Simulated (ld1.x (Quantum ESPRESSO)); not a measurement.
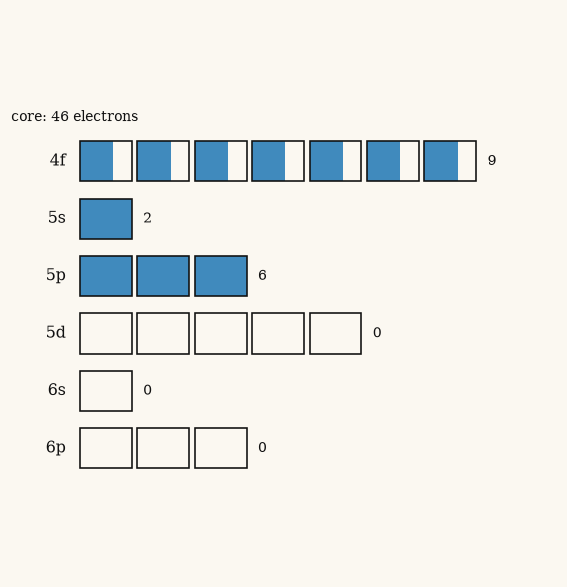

The valence shells of the reference configuration: a box for each of the 2l + 1 orbitals, shaded by the share of the shell that is filled, with the electron count at the right.

## Pseudopotential generation for Tb (part 1 of 2)

- system: terbium (Tb, Z = 65), core [Kr] 4d10, reference valence 4f9 5s2 5p6 5d0 6s0 6p0 (an ion of charge +2), valence charge 19.
- method: PAW potential, PBEsol, scalar-relativistic, made with ld1.x (Quantum ESPRESSO) 7.5

## The input
```
 &input
   title='Tb', zed=65., rel=1, dft='PBESOL', iswitch=3,
   config='[Xe] 4f9 5d0 6s0 6p0',
   nld=4, rlderiv=3.00, eminld=-7.0, emaxld=5.0, deld=0.02
 /
 &inputp
   pseudotype=3, lpaw=.true., tm=.true., lloc=-1, rcloc=0.95,
   nlcc=.true., new_core_ps=.true.,
   which_augfun='GAUSS', rmatch_augfun=0.75,
   file_pseudopw='Tb.UPF', file_wfcaegen='ae.wfc', file_wfcncgen='nc.wfc', file_beta='beta', file_chi='chi', file_wfcusgen='us.wfc'
 /
8
5S  1  0   2.00   0.00  1.70  1.85  0.0
6S  2  0   0.00   0.00  1.70  1.85  0.0
5P  2  1   6.00   0.00  2.15  2.75  0.0
6P  3  1   0.00   0.00  2.15  2.75  0.0
5D  3  2   0.00   0.00  2.15  2.30  0.0
5D  3  2   0.00  -0.65  2.15  2.30  0.0
4F  4  3   9.00   0.00  1.05  1.10  0.0
4F  4  3   0.00  -0.20  1.05  1.10  0.0
 &test
   configts(1)='4f9 5s2 5p6 5d0 6s0 6p0'
 /
```

## Input of the test run
```
 &input
   title='Tb', zed=65., rel=1, dft='PBESOL', iswitch=2,
   config='[Xe] 4f9 5d0 6s0 6p0'
 /
 &test
   file_pseudo='Tb.UPF', nconf=8,
   configts(1)='4f9 5s2 5p6 5d0 6s0 6p0',
   configts(2)='4f9 5s2 5p6 5d0 6s2 6p0',
   configts(3)='4f9 5s2 5p6 5d0 6s1 6p0',
   configts(4)='4f8 5s2 5p6 5d0 6s0 6p0',
   configts(5)='4f9 5s2 5p6 5d0 6s1 6p1',
   configts(6)='4f10 5s2 5p6 5d0 6s0 6p0',
   configts(7)='4f9 5s2 5p6 5d0.5 6s1.5 6p0',
   configts(8)='4f9 5s2 5p6 5d0 6s0 6p1'
 /
```

Launched with:
```bash
ld1.x < Tb.in > Tb.out
```

## Log
```
     Program LD1 v.7.5
     --------------------------- All-electron run ----------------------------

     Tb
     scalar relativistic calculation

     atomic number is 65.00
     dft =PBESOL   lsd =0 sic =0 latt =0  beta=0.20 tr2=1.0E-14
     Exchange-correlation= PBESOL
                           (   1   4  10   8   0   0   0)
     mesh =1263 r(mesh) =  99.54529 a.u. xmin = -7.00 dx = 0.01250
     1 Ry =  13.60569312 eV, c = 137.03599908

     n l     nl                  e(Ry)          e(Ha)          e(eV)
     1 0     1S 1( 2.00)     -3811.2543     -1905.6271    -51854.7560
     2 0     2S 1( 2.00)      -632.6497      -316.3248     -8607.6373
     2 1     2P 1( 6.00)      -562.3217      -281.1609     -7650.7769
     3 0     3S 1( 2.00)      -141.0828       -70.5414     -1919.5294
     3 1     3P 1( 6.00)      -119.3985       -59.6992     -1624.4988
     4 0     4S 1( 2.00)       -28.7320       -14.3660      -390.9182
     4 1     4P 1( 6.00)       -21.5937       -10.7969      -293.7977
     3 2     3D 1(10.00)       -91.1415       -45.5708     -1240.0435
     5 0     5S 1( 2.00)        -4.5173        -2.2587       -61.4610
     5 1     5P 1( 6.00)        -2.8457        -1.4229       -38.7178
     4 2     4D 1(10.00)       -11.8009        -5.9005      -160.5601
     4 3     4F 1( 9.00)        -1.2386        -0.6193       -16.8514
     5 2     5D 1( 0.00)        -0.9939        -0.4969       -13.5226
     6 0     6S 1( 0.00)        -1.0402        -0.5201       -14.1528
     6 1     6P 1( 0.00)        -0.7276        -0.3638        -9.9002

     final scf error:  5.4E-15 reached in  33 iterations

     Etot =  -23408.736860 Ry,  -11704.368430 Ha, -318492.090120 eV

     Ekin =   25195.218622 Ry,   12597.609311 Ha,  342798.412735 eV
     Encl =  -57154.581286 Ry,  -28577.290643 Ha, -777627.693555 eV
     Eh   =    9053.923089 Ry,    4526.961544 Ha,  123184.899108 eV
     Exc  =    -503.297285 Ry,    -251.648642 Ha,   -6847.708408 eV

     normalization and overlap integrals

     s(1S/1S) =  1.000000  <r> =   0.0215  <r2> =    0.0006  r(max) =   0.0136
     s(2S/2S) =  1.000000  <r> =   0.0915  <r2> =    0.0099  r(max) =   0.0772
     s(2P/2P) =  1.000000  <r> =   0.0809  <r2> =    0.0080  r(max) =   0.0632
     s(3S/3S) =  1.000000  <r> =   0.2395  <r2> =    0.0655  r(max) =   0.2205
     s(3P/3P) =  1.000000  <r> =   0.2382  <r2> =    0.0657  r(max) =   0.2150
     s(4S/4S) =  1.000000  <r> =   0.5416  <r2> =    0.3312  r(max) =   0.5031
     s(4P/4P) =  1.000000  <r> =   0.5739  <r2> =    0.3747  r(max) =   0.5289
     s(3D/3D) =  1.000000  <r> =   0.2166  <r2> =    0.0551  r(max) =   0.1761
     s(5S/5S) =  1.000000  <r> =   1.3248  <r2> =    1.9756  r(max) =   1.1772
     s(5P/5P) =  1.000000  <r> =   1.5596  <r2> =    2.7622  r(max) =   1.3507
     s(4D/4D) =  1.000000  <r> =   0.6241  <r2> =    0.4524  r(max) =   0.5491
     s(4F/4F) =  1.000000  <r> =   0.8929  <r2> =    1.0814  r(max) =   0.5561
     s(5D/5D) =  1.000000  <r> =   2.4689  <r2> =    7.1471  r(max) =   1.9408
     s(6S/6S) =  1.000000  <r> =   3.4291  <r2> =   13.1496  r(max) =   3.0821
     s(6P/6P) =  1.000000  <r> =   4.2379  <r2> =   20.1163  r(max) =   3.8118

     ------------------------ End of All-electron run ------------------------

     --------------------- Generating PAW atomic setup --------------------

      Generating local potential from pseudized AE potential:
      Matching radius rcloc =   0.9500

      Local pseudo, rcloc= 0.952 Estimated cut-off energy=    27.05 Ry

      Computing core charge for nlcc:

       r > 0.79 : true rho core
      Core charge pseudized with two Bessel functions
      Integrated core pseudo-charge :  26.65
      Wfc-us  5S rcutus= 1.869  Estimated cut-off energy=    15.20 Ry
      Wfc-us  6S rcutus= 1.869  Estimated cut-off energy=    29.34 Ry
      Wfc-us  5P rcutus= 2.720  Estimated cut-off energy=    11.76 Ry
      Wfc-us  6P rcutus= 2.720  Estimated cut-off energy=    22.20 Ry
      Wfc-us  5D rcutus= 2.283  Estimated cut-off energy=    21.65 Ry
      Wfc-us  5D rcutus= 2.283  Estimated cut-off energy=    22.52 Ry
      Wfc-us  4F rcutus= 1.106  Estimated cut-off energy=   128.67 Ry
      Wfc-us  4F rcutus= 1.106  Estimated cut-off energy=   137.78 Ry

     Required augmentation: GAUSS   radius:    0.750000
     Message from routine us2paw:
     GAUSS augmentation functions are ususally harder than BESSEL; use BESSEL instead unless you have discontinuity in local potential

     Estimated PAW energy = -719.356482 Ryd

     The PAW screened D coefficients
    24.67165    10.60988     0.00000     0.00000     0.00000     0.00000
     0.00000     0.00000
    10.60988     4.61721     0.00000     0.00000     0.00000     0.00000
     0.00000     0.00000
     0.00000     0.00000     0.58005     3.21289     0.00000     0.00000
     0.00000     0.00000
     0.00000     0.00000     3.21289     4.27106     0.00000     0.00000
     0.00000     0.00000
     0.00000     0.00000     0.00000     0.00000     0.47497     0.36091
     0.00000     0.00000
     0.00000     0.00000     0.00000     0.00000     0.36091     0.27531
     0.00000     0.00000
     0.00000     0.00000     0.00000     0.00000     0.00000     0.00000
    -2.73812    -1.53327
     0.00000     0.00000     0.00000     0.00000     0.00000     0.00000
    -1.53327    -0.84370

     The PAW descreened D coefficients (US)
   -21.15728    -8.26979     0.00000     0.00000     0.00000     0.00000
     0.00000     0.00000
    -8.26979    -3.41042     0.00000     0.00000     0.00000     0.00000
     0.00000     0.00000
     0.00000     0.00000    19.57638   -14.66160     0.00000     0.00000
     0.00000     0.00000
     0.00000     0.00000   -14.66160   -24.17456     0.00000     0.00000
     0.00000     0.00000
     0.00000     0.00000     0.00000     0.00000    -0.33104    -0.11153
     0.00000     0.00000
     0.00000     0.00000     0.00000     0.00000    -0.11153     0.01909
     0.00000     0.00000
     0.00000     0.00000     0.00000     0.00000     0.00000     0.00000
    20.74175    13.08555
     0.00000     0.00000     0.00000     0.00000     0.00000     0.00000
    13.08555     8.27145

     ------------------- End of pseudopotential generation -------------------

     --------------------------- All-electron run ----------------------------

     Tb
     scalar relativistic calculation

     atomic number is 65.00
     dft = SLA  PW   PSX  PSC   lsd =0 sic =0 latt =0  beta=0.20 tr2=1.0E-14
     Exchange-correlation=  SLA  PW   PSX  PSC
                           (   1   4  10   8   0   0   0)
     mesh =1263 r(mesh) =  99.54529 a.u. xmin = -7.00 dx = 0.01250
     1 Ry =  13.60569312 eV, c = 137.03599908

     n l     nl                  e(Ry)          e(Ha)          e(eV)
     1 0     1S 1( 2.00)     -3811.2543     -1905.6271    -51854.7560
     2 0     2S 1( 2.00)      -632.6497      -316.3248     -8607.6373
     2 1     2P 1( 6.00)      -562.3217      -281.1609     -7650.7769
     3 0     3S 1( 2.00)      -141.0828       -70.5414     -1919.5294
     3 1     3P 1( 6.00)      -119.3985       -59.6992     -1624.4988
     4 0     4S 1( 2.00)       -28.7320       -14.3660      -390.9182
     4 1     4P 1( 6.00)       -21.5937       -10.7969      -293.7977
     3 2     3D 1(10.00)       -91.1415       -45.5708     -1240.0435
     5 0     5S 1( 2.00)        -4.5173        -2.2587       -61.4610
     5 1     5P 1( 6.00)        -2.8457        -1.4229       -38.7178
     4 2     4D 1(10.00)       -11.8009        -5.9005      -160.5601
     4 3     4F 1( 9.00)        -1.2386        -0.6193       -16.8514
     5 2     5D 1( 0.00)        -0.9939        -0.4969       -13.5226
     6 0     6S 1( 0.00)        -1.0402        -0.5201       -14.1528
     6 1     6P 1( 0.00)        -0.7276        -0.3638        -9.9002

     final scf error:  5.4E-15 reached in  33 iterations

     Etot =  -23408.736860 Ry,  -11704.368430 Ha, -318492.090120 eV

     Ekin =   25195.218622 Ry,   12597.609311 Ha,  342798.412735 eV
     Encl =  -57154.581286 Ry,  -28577.290643 Ha, -777627.693555 eV
     Eh   =    9053.923089 Ry,    4526.961544 Ha,  123184.899108 eV
     Exc  =    -503.297285 Ry,    -251.648642 Ha,   -6847.708408 eV

     normalization and overlap integrals

     s(1S/1S) =  1.000000  <r> =   0.0215  <r2> =    0.0006  r(max) =   0.0136
     s(2S/2S) =  1.000000  <r> =   0.0915  <r2> =    0.0099  r(max) =   0.0772
     s(2P/2P) =  1.000000  <r> =   0.0809  <r2> =    0.0080  r(max) =   0.0632
     s(3S/3S) =  1.000000  <r> =   0.2395  <r2> =    0.0655  r(max) =   0.2205
     s(3P/3P) =  1.000000  <r> =   0.2382  <r2> =    0.0657  r(max) =   0.2150
     s(4S/4S) =  1.000000  <r> =   0.5416  <r2> =    0.3312  r(max) =   0.5031
     s(4P/4P) =  1.000000  <r> =   0.5739  <r2> =    0.3747  r(max) =   0.5289
     s(3D/3D) =  1.000000  <r> =   0.2166  <r2> =    0.0551  r(max) =   0.1761
     s(5S/5S) =  1.000000  <r> =   1.3248  <r2> =    1.9756  r(max) =   1.1772
     s(5P/5P) =  1.000000  <r> =   1.5596  <r2> =    2.7622  r(max) =   1.3507
     s(4D/4D) =  1.000000  <r> =   0.6241  <r2> =    0.4524  r(max) =   0.5491
     s(4F/4F) =  1.000000  <r> =   0.8929  <r2> =    1.0814  r(max) =   0.5561
     s(5D/5D) =  1.000000  <r> =   2.4689  <r2> =    7.1471  r(max) =   1.9408
     s(6S/6S) =  1.000000  <r> =   3.4291  <r2> =   13.1496  r(max) =   3.0821
     s(6P/6P) =  1.000000  <r> =   4.2379  <r2> =   20.1163  r(max) =   3.8118

     ------------------------ End of All-electron run ------------------------

     Computing logarithmic derivative in   2.98734
     Computing logarithmic derivative in   2.98734
     Computing the partial wave expansion
     R is outside the sphere for l=    0 j= 0.00
     R is outside the sphere for l=    0 j= 0.00
     R is outside the sphere for l=    1 j= 0.00
     R is outside the sphere for l=    1 j= 0.00
     R is outside the sphere for l=    2 j= 0.00
     R is outside the sphere for l=    2 j= 0.00
     R is outside the sphere for l=    3 j= 0.00
     R is outside the sphere for l=    3 j= 0.00

     ---------------------- Testing the pseudopotential ----------------------

     Tb
     scalar relativistic calculation

     atomic number is 65.00   valence charge is 19.00
     dft = SLA  PW   PSX  PSC   lsd =0 sic =0 latt =0  beta=0.20 tr2=1.0E-14
     mesh =1263 r(mesh) =  99.54529 xmin = -7.00 dx = 0.01250

     n l     nl             e AE (Ry)        e PS (Ry)    De AE-PS (Ry)
     4 3     4F   1( 9.00)       -1.23856       -1.23854       -0.00002
     1 0     5S   1( 2.00)       -4.51730       -4.51730        0.00000
     2 1     5P   1( 6.00)       -2.84570       -2.84571        0.00000
     3 2     5D   1( 0.00)       -0.99389       -0.99389        0.00000
     2 0     6S   1( 0.00)       -1.04021       -1.04021       -0.00000
     3 1     6P   1( 0.00)       -0.72765       -0.72766        0.00001

     eps = 2.8E-15  iter = 12

     Etot =  -23408.736860 Ry,  -11704.368430 Ha, -318492.090120 eV
     Etotps =  -719.356367 Ry,    -359.678184 Ha,   -9787.341979 eV

     Ekin =     492.548962 Ry,     246.274481 Ha,    6701.470027 eV
     Encl =    -934.969081 Ry,    -467.484540 Ha,  -12720.902391 eV
     Ehrt =     226.361063 Ry,     113.180532 Ha,    3079.799162 eV
     Ecxc =    -503.297312 Ry,    -251.648656 Ha,   -6847.708777 eV
     (Ecc =    -100.411933 Ry,     -50.205967 Ha,   -1366.173950 eV)

     ---------------------- End of pseudopotential test ----------------------
```

## Output of the test run (extracts)
```
     ---------------------- Testing the pseudopotential ----------------------

     Tb
     scalar relativistic calculation

     atomic number is 65.00   valence charge is 19.00
     dft =SLA  PW   PSX  PSC   lsd =0 sic =0 latt =0  beta=0.20 tr2=1.0E-14
     mesh =1263 r(mesh) =  99.54529 xmin = -7.00 dx = 0.01250

     n l     nl             e AE (Ry)        e PS (Ry)    De AE-PS (Ry)
     4 3     4F   1( 9.00)       -1.23856       -1.23854       -0.00002
     1 0     5S   1( 2.00)       -4.51730       -4.51730        0.00000
     2 1     5P   1( 6.00)       -2.84570       -2.84571        0.00000
     3 2     5D   1( 0.00)       -0.99389       -0.99389        0.00000
     2 0     6S   1( 0.00)       -1.04021       -1.04021       -0.00000
     3 1     6P   1( 0.00)       -0.72765       -0.72766        0.00001

     eps = 9.2E-15  iter = 12

     Etot =  -23408.736860 Ry,  -11704.368430 Ha, -318492.090118 eV
     Etotps =  -719.356369 Ry,    -359.678185 Ha,   -9787.342007 eV

     Ekin =     492.548961 Ry,     246.274481 Ha,    6701.470017 eV
     Encl =    -934.969083 Ry,    -467.484541 Ha,  -12720.902417 eV
     Ehrt =     226.361064 Ry,     113.180532 Ha,    3079.799171 eV
     Ecxc =    -503.297312 Ry,    -251.648656 Ha,   -6847.708778 eV
     (Ecc =    -100.411933 Ry,     -50.205967 Ha,   -1366.173950 eV)

     ---------------------- End of pseudopotential test ----------------------

     ---------------------- Testing the pseudopotential ----------------------

     Tb
     scalar relativistic calculation

     atomic number is 65.00   valence charge is 19.00
     dft =SLA  PW   PSX  PSC   lsd =0 sic =0 latt =0  beta=0.20 tr2=1.0E-14
     mesh =1263 r(mesh) =  99.54529 xmin = -7.00 dx = 0.01250

     n l     nl             e AE (Ry)        e PS (Ry)    De AE-PS (Ry)
     4 3     4F   1( 9.00)       -0.22576       -0.22881        0.00306
     1 0     5S   1( 2.00)       -3.49275       -3.49216       -0.00059
     2 1     5P   1( 6.00)       -1.82673       -1.83053        0.00380
     3 2     5D   1( 0.00)       -0.09690       -0.09667       -0.00023
     2 0     6S   1( 2.00)       -0.27360       -0.27355       -0.00005
     3 1     6P   1( 0.00)       -0.08480       -0.08121       -0.00359

     eps = 1.5E-15  iter = 29

     Etot =  -23410.029872 Ry,  -11705.014936 Ha, -318509.682433 eV
     Etotps =  -720.649865 Ry,    -360.324933 Ha,   -9804.940914 eV
     dEtot_ae =      -1.293011 Ry
     dEtot_ps =      -1.293496 Ry,   Delta E=       0.000485 Ry

     Ekin =     493.150832 Ry,     246.575416 Ha,    6709.658879 eV
     Encl =    -954.482305 Ry,    -477.241153 Ha,  -12986.393338 eV
     Ehrt =     244.526809 Ry,     122.263405 Ha,    3326.956725 eV
     Ecxc =    -503.845201 Ry,    -251.922600 Ha,   -6855.163180 eV
     (Ecc =    -100.411933 Ry,     -50.205967 Ha,   -1366.173950 eV)

     ---------------------- End of pseudopotential test ----------------------
```

(Continued in part 2.) Outcome of the run: generated, but the overlap operator is not positive, so unusable.

Run time: the run behind this took 5.5 s of wall time on one thread (processor not recorded).
